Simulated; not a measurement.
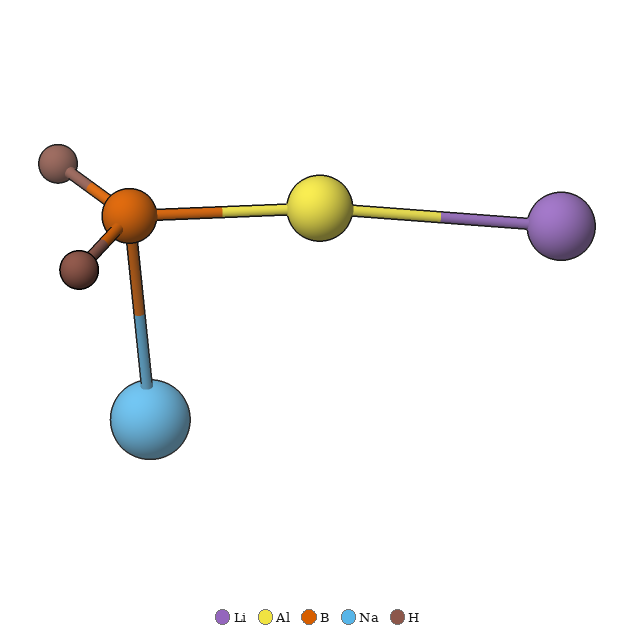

The geometry was computed by an optimisation with PBE0-D4/def2-TZVP. No frequency run is at hand to confirm it as a minimum. Level of theory: RKS PBE0-D4/def2-TZVPP.

### Give the LUMO energy (Kohn–Sham orbital) at this level.

−1.36 eV.

### Give the HOMO energy (Kohn–Sham orbital) at this level.

−3.72 eV.

The PBE0-D4/def2-TZVPP run behind this (6 atoms in its input) took 2.3 s of wall time on 2 threads of Arm Neoverse V1. The host was shared with other jobs. The program was a development build.
